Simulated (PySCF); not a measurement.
# C₂H₉GaSi: NMR shifts at several levels of theory, part 2 of 2

PySCF 2.14.0. Atoms count from 0. The steps go on from the part before.

## 6. NMR shieldings: PBE0/cc-pVTZ

Job settings and geometry (Å):

```
{"job": {"kind": "nmr", "xc": "PBE0", "basis": "cc-pVTZ", "pop": true}, "charge": 0, "multiplicity": 1}
C      2.302451    -0.350600    -0.042096
Ga     0.837613     0.946806     0.157912
C     -0.917201     0.601891    -0.679226
Si    -1.980499    -0.573173     0.323283
H      2.117490    -1.077431    -0.846544
H      2.417913    -0.911969     0.900961
H      3.262785     0.154603    -0.229401
H      1.023401     2.251507     1.023165
H     -1.469060     1.546148    -0.816719
H     -0.758418     0.143798    -1.670889
H     -2.217490    -0.035029     1.701397
H     -3.317111    -0.816660    -0.306608
H     -1.296035    -1.896875     0.474393
```

Method: GIAO PBE0/cc-pVTZ NMR shielding, non-relativistic, gas phase.

Standard output:

```text
coarse grid: 46440 points
cycle   1  E = -2295.4848212829  dE = -5.837e-01  |g| = 6.246e-01  |ddm| = 8.376e+00
cycle   2  E = -2295.4453345093  dE =  3.949e-02  |g| = 7.384e-01  |ddm| = 5.426e+00
cycle   3  E = -2295.5605970416  dE = -1.153e-01  |g| = 4.482e-02  |ddm| = 3.517e+00
cycle   4  E = -2295.5610779958  dE = -4.810e-04  |g| = 2.470e-02  |ddm| = 1.893e-01
cycle   5  E = -2295.5612165097  dE = -1.385e-04  |g| = 4.855e-03  |ddm| = 8.731e-02
cycle   6  E = -2295.5612222601  dE = -5.750e-06  |g| = 1.344e-03  |ddm| = 1.412e-02
final grid: 95984 points
cycle   7  E = -2295.5611944334  dE =  1.402e-07  |g| = 1.606e-03  |ddm| = 9.431e-03
cycle   8  E = -2295.5611939804  dE =  4.529e-07  |g| = 2.075e-03  |ddm| = 8.900e-03
cycle   9  E = -2295.5611950777  dE = -1.097e-06  |g| = 1.344e-04  |ddm| = 4.892e-03
cycle  10  E = -2295.5611950822  dE = -4.438e-09  |g| = 1.711e-05  |ddm| = 4.298e-04
cycle  11  E = -2295.5611950822  dE = -7.822e-11  |g| = 4.322e-06  |ddm| = 4.455e-05
converged SCF energy = -2295.5611950822

GIAO shielding tensors (ppm)
atom      isotropic    diamagn.    paramagn.     s11        s22        s33       span
  0 C      187.546     237.064     -49.518    170.193    192.369    200.076     29.883
  1 Ga    1190.129    2640.086   -1449.957    970.339   1188.722   1411.325    440.985
  2 C      187.186     234.757     -47.571    167.938    186.100    207.520     39.583
  3 Si     431.552     885.678    -454.125    403.375    414.134    477.148     73.773
  4 H       30.914      28.757       2.157     26.208     29.424     37.109     10.901
  5 H       31.369      28.370       2.999     27.357     28.246     38.502     11.145
  6 H       30.982      28.247       2.735     26.572     27.842     38.532     11.960
  7 H       24.905      29.170      -4.265     19.721     20.601     34.394     14.673
  8 H       30.684      27.792       2.892     26.014     28.129     37.909     11.895
  9 H       31.002      28.449       2.553     26.788     28.684     37.535     10.747
 10 H       27.315      29.443      -2.129     23.931     25.680     32.334      8.403
 11 H       27.040      28.041      -1.001     23.900     24.491     32.730      8.830
 12 H       27.306      30.179      -2.873     23.631     26.454     31.834      8.202
```

It took 42 s on 1 thread of Arm Neoverse V1, shared host; peak memory 1.1 GiB.

This run: δ C2 0.1, C0 -0.3, Ga1 612, Si3 -71.6, H7 6.39, H10 4.07 ppm (means over like atoms).

## 7. Shielding tensors: PBE0/aug-cc-pVDZ

Settings changed since step 6:

```diff
@@ -1,2 +1,2 @@
-{"job": {"kind": "nmr", "xc": "PBE0", "basis": "cc-pVTZ", "pop": true}, "charge": 0, "multiplicity": 1}
+{"job": {"kind": "nmr", "xc": "PBE0", "basis": "aug-cc-pVDZ", "pop": true}, "charge": 0, "multiplicity": 1}
 C      2.302451    -0.350600    -0.042096
```

With the program's defaults for keys left out, this is: GIAO PBE0/aug-cc-pVDZ NMR shielding, non-relativistic, gas phase.

Standard output:

```text
coarse grid: 46440 points
cycle   1  E = -2295.3941920463  dE = -5.597e-01  |g| = 4.831e-01  |ddm| = 7.346e+00
cycle   2  E = -2295.3674169263  dE =  2.678e-02  |g| = 5.594e-01  |ddm| = 2.411e+00
cycle   3  E = -2295.4533826716  dE = -8.597e-02  |g| = 4.411e-02  |ddm| = 1.239e+00
cycle   4  E = -2295.4539525702  dE = -5.699e-04  |g| = 1.717e-02  |ddm| = 1.680e-01
cycle   5  E = -2295.4540260231  dE = -7.345e-05  |g| = 5.342e-03  |ddm| = 5.044e-02
cycle   6  E = -2295.4540339069  dE = -7.884e-06  |g| = 9.341e-04  |ddm| = 1.371e-02
final grid: 95984 points
cycle   7  E = -2295.4540304072  dE = -4.378e-08  |g| = 1.003e-03  |ddm| = 1.075e-02
cycle   8  E = -2295.4540302252  dE =  1.820e-07  |g| = 1.286e-03  |ddm| = 5.338e-03
cycle   9  E = -2295.4540306863  dE = -4.611e-07  |g| = 1.179e-04  |ddm| = 2.875e-03
cycle  10  E = -2295.4540306901  dE = -3.783e-09  |g| = 1.048e-05  |ddm| = 3.501e-04
cycle  11  E = -2295.4540306901  dE = -3.593e-11  |g| = 4.297e-06  |ddm| = 3.871e-05
converged SCF energy = -2295.4540306901

GIAO shielding tensors (ppm)
atom      isotropic    diamagn.    paramagn.     s11        s22        s33       span
  0 C      194.528     200.262      -5.734    176.577    199.915    207.092     30.515
  1 Ga    1290.598    2635.537   -1344.938   1069.174   1279.398   1523.223    454.049
  2 C      194.008     206.450     -12.442    174.765    193.831    213.428     38.664
  3 Si     492.987     891.702    -398.715    468.111    478.124    532.725     64.614
  4 H       30.981      27.042       3.939     26.451     29.547     36.945     10.494
  5 H       31.406      25.814       5.593     27.462     28.413     38.343     10.881
  6 H       31.054      30.268       0.786     26.808     27.928     38.427     11.618
  7 H       24.702      26.267      -1.565     19.403     20.341     34.362     14.959
  8 H       30.767      31.860      -1.093     26.143     28.281     37.876     11.733
  9 H       31.050      29.270       1.780     26.869     28.781     37.500     10.631
 10 H       27.359      28.163      -0.804     23.891     25.673     32.513      8.622
 11 H       27.053      26.733       0.320     23.812     24.431     32.918      9.106
 12 H       27.342      29.102      -1.760     23.580     26.441     32.006      8.426
```

Run time: 26 s. Hardware: 1 thread of Arm Neoverse V1, shared host; peak memory 0.86 GiB.

This run: δ C2 1.1, C0 0.6, Ga1 584, Si3 -76.3, H7 6.69, H10 4.14 ppm (means over like atoms).

## 8. NMR shieldings: PBE0/pcSseg-0

Settings changed since step 7:

```diff
@@ -1,2 +1,2 @@
-{"job": {"kind": "nmr", "xc": "PBE0", "basis": "aug-cc-pVDZ", "pop": true}, "charge": 0, "multiplicity": 1}
+{"job": {"kind": "nmr", "xc": "PBE0", "basis": "pcSseg-0", "pop": true}, "charge": 0, "multiplicity": 1}
 C      2.302451    -0.350600    -0.042096
```

With the program's defaults for keys left out, this is: GIAO PBE0/pcSseg-0 NMR shielding, non-relativistic, gas phase.

Standard output:

```text
coarse grid: 46440 points
cycle   1  E = -2292.6958441339  dE = -1.089e+00  |g| = 4.129e-01  |ddm| = 3.335e+00
cycle   2  E = -2292.6807445458  dE =  1.510e-02  |g| = 4.572e-01  |ddm| = 9.016e-01
cycle   3  E = -2292.7369500736  dE = -5.621e-02  |g| = 3.844e-02  |ddm| = 5.351e-01
cycle   4  E = -2292.7373463820  dE = -3.963e-04  |g| = 1.247e-02  |ddm| = 7.089e-02
cycle   5  E = -2292.7373847317  dE = -3.835e-05  |g| = 4.536e-03  |ddm| = 1.929e-02
cycle   6  E = -2292.7373901543  dE = -5.423e-06  |g| = 3.705e-04  |ddm| = 5.410e-03
final grid: 95984 points
cycle   7  E = -2292.7373528197  dE = -4.570e-08  |g| = 2.878e-04  |ddm| = 1.363e-03
cycle   8  E = -2292.7373528236  dE = -3.911e-09  |g| = 2.735e-04  |ddm| = 7.233e-04
cycle   9  E = -2292.7373528436  dE = -1.999e-08  |g| = 5.123e-05  |ddm| = 3.415e-04
cycle  10  E = -2292.7373528443  dE = -7.490e-10  |g| = 2.779e-06  |ddm| = 6.820e-05
converged SCF energy = -2292.7373528443

GIAO shielding tensors (ppm)
atom      isotropic    diamagn.    paramagn.     s11        s22        s33       span
  0 C      191.335     255.156     -63.821    171.994    197.093    204.919     32.926
  1 Ga    1220.638    2626.769   -1406.131    954.999   1185.338   1521.576    566.577
  2 C      199.065     256.841     -57.776    181.931    197.188    218.076     36.144
  3 Si     466.798     878.826    -412.028    431.003    439.578    529.813     98.810
  4 H       32.354      30.594       1.761     27.528     31.049     38.485     10.958
  5 H       32.739      30.218       2.521     28.334     29.817     40.066     11.732
  6 H       32.464      30.214       2.250     28.137     29.024     40.231     12.093
  7 H       25.696      29.000      -3.303     19.885     21.741     35.464     15.579
  8 H       32.867      32.329       0.538     27.147     29.915     41.538     14.391
  9 H       33.087      31.912       1.174     27.886     30.435     40.939     13.053
 10 H       28.900      28.858       0.042     24.947     27.218     34.535      9.589
 11 H       28.574      28.668      -0.094     24.727     26.037     34.957     10.231
 12 H       28.870      28.774       0.096     24.463     28.104     34.043      9.579
```

Wall time 6.5 s (1 thread of Arm Neoverse V1, shared host); peak memory 0.46 GiB.

This run: δ C0 2.2, C2 -5.5, Ga1 693, Si3 -118.3, H7 7.14, H10 4.05 ppm (means over like atoms).

## 9. Shielding tensors: PBE0/pcSseg-2

Settings changed since step 8:

```diff
@@ -1,2 +1,2 @@
-{"job": {"kind": "nmr", "xc": "PBE0", "basis": "pcSseg-0", "pop": true}, "charge": 0, "multiplicity": 1}
+{"job": {"kind": "nmr", "xc": "PBE0", "basis": "pcSseg-2", "pop": true}, "charge": 0, "multiplicity": 1}
 C      2.302451    -0.350600    -0.042096
```

With the program's defaults for keys left out, this is: GIAO PBE0/pcSseg-2 NMR shielding, non-relativistic, gas phase.

Standard output:

```text
coarse grid: 46440 points
cycle   1  E = -2295.4567019552  dE = -6.648e-01  |g| = 1.179e+00  |ddm| = 2.412e+00
cycle   2  E = -2295.3490623212  dE =  1.076e-01  |g| = 1.573e+00  |ddm| = 8.898e-01
cycle   3  E = -2295.5709241482  dE = -2.219e-01  |g| = 1.050e-01  |ddm| = 5.434e-01
cycle   4  E = -2295.5714323151  dE = -5.082e-04  |g| = 4.018e-02  |ddm| = 5.251e-02
cycle   5  E = -2295.5718050854  dE = -3.728e-04  |g| = 5.012e-03  |ddm| = 2.620e-02
cycle   6  E = -2295.5718116989  dE = -6.613e-06  |g| = 1.258e-03  |ddm| = 5.246e-03
final grid: 95984 points
cycle   7  E = -2295.5718142690  dE = -9.842e-08  |g| = 1.311e-03  |ddm| = 3.406e-03
cycle   8  E = -2295.5718141912  dE =  7.789e-08  |g| = 1.614e-03  |ddm| = 1.846e-03
cycle   9  E = -2295.5718146065  dE = -4.154e-07  |g| = 1.763e-04  |ddm| = 8.758e-04
cycle  10  E = -2295.5718146112  dE = -4.700e-09  |g| = 2.489e-05  |ddm| = 1.214e-04
cycle  11  E = -2295.5718146113  dE = -9.959e-11  |g| = 4.315e-06  |ddm| = 1.368e-05
converged SCF energy = -2295.5718146113

GIAO shielding tensors (ppm)
atom      isotropic    diamagn.    paramagn.     s11        s22        s33       span
  0 C      184.210     239.370     -55.159    166.250    189.236    197.145     30.894
  1 Ga    1054.484    2640.755   -1586.271    816.659   1053.983   1292.809    476.149
  2 C      183.538     244.242     -60.704    163.025    182.896    204.693     41.669
  3 Si     419.548     877.302    -457.754    391.009    401.605    466.031     75.022
  4 H       30.830      29.650       1.180     26.094     29.323     37.074     10.980
  5 H       31.292      28.973       2.319     27.266     28.156     38.453     11.187
  6 H       30.918      27.752       3.165     26.485     27.769     38.500     12.015
  7 H       24.907      29.431      -4.524     19.743     20.632     34.345     14.601
  8 H       30.619      29.263       1.356     25.933     28.057     37.869     11.936
  9 H       30.940      30.371       0.570     26.722     28.604     37.495     10.774
 10 H       27.252      28.828      -1.576     23.878     25.660     32.219      8.341
 11 H       27.035      27.735      -0.700     23.925     24.541     32.640      8.714
 12 H       27.241      29.514      -2.273     23.574     26.419     31.730      8.157
```

Wall time 54 s (1 thread of Arm Neoverse V1, shared host); peak memory 1.3 GiB.

This run: δ C2 0.6, C0 -0.1, Ga1 663, Si3 -78.3, H7 6.34, H10 4.07 ppm (means over like atoms).

## 10. Run by run: NMR shifts

Shifts (ppm) of some atoms, chosen among heavy atoms and hydrogens apart, means over like atoms, with basis size and wall time:

```csv
run,C0,C2,H7,H10,H8,Ga1,Si3,functions,time
PBE0/6-31G*,4.2,1.6,7.04,4.21,0.23,581,-47.4,96,10 s
PBE0/def2-SVP,0.9,0.1,6.44,4.05,0.33,583,-79.5,123,12 s
PBE0/def2-TZVP,0.0,1.0,6.54,4.30,0.40,646,-78.1,201,27 s
PBE0/cc-pVDZ,1.9,1.5,6.55,3.99,0.45,575,-69.9,118,13 s
PBE0/cc-pVTZ,-0.3,0.1,6.39,4.07,0.45,612,-71.6,263,42 s
PBE0/aug-cc-pVDZ,0.6,1.1,6.69,4.14,0.49,584,-76.3,190,26 s
PBE0/pcSseg-0,2.2,-5.5,7.14,4.05,-0.14,693,-118.3,74,6.5 s
PBE0/pcSseg-2,-0.1,0.6,6.34,4.07,0.46,663,-78.3,304,54 s
```

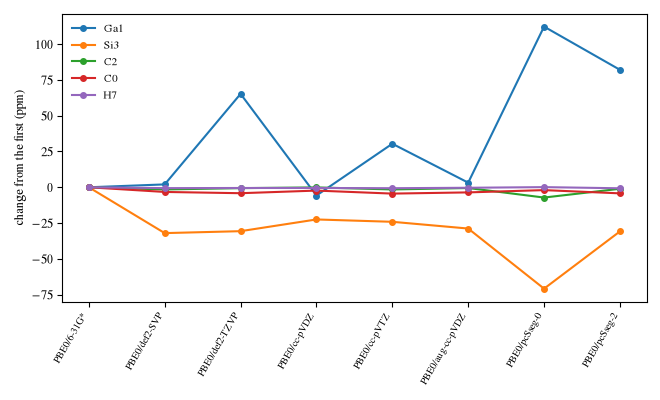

How five of the tabulated atoms move from run to run.

## 11. Summary of results

This closing draws on all 2 parts.

| quantity | value |
| --- | --- |
| 13C shifts against TMS (PBE0/6-31G*) | 4.2, 1.6 ppm |
| 1H shifts against TMS (PBE0/6-31G*, means over atoms taken as alike) | 7.04, 4.21, 0.28, 0.23 ppm |
| 71Ga shifts against GaH4- (PBE0/6-31G*) | 581 ppm |
| 29Si shifts against TMS (PBE0/6-31G*) | -47.4 ppm |
| range of the shift of Ga1 | 575 to 693 ppm |

In words: Single values in the summary come from the first sound run of each kind (PBE0/6-31G*), which need not be the best level. At PBE0/6-31G*: The largest span, 388 ppm, is at Ga1, where the paramagnetic term is -1344 ppm. Across the 8 runs the shift of Ga1 moves most, between 575 (PBE0/cc-pVDZ) and 693 ppm (PBE0/pcSseg-0). Spin-orbit coupling is left out, which matters for shieldings and couplings at and beside the heavy atoms.
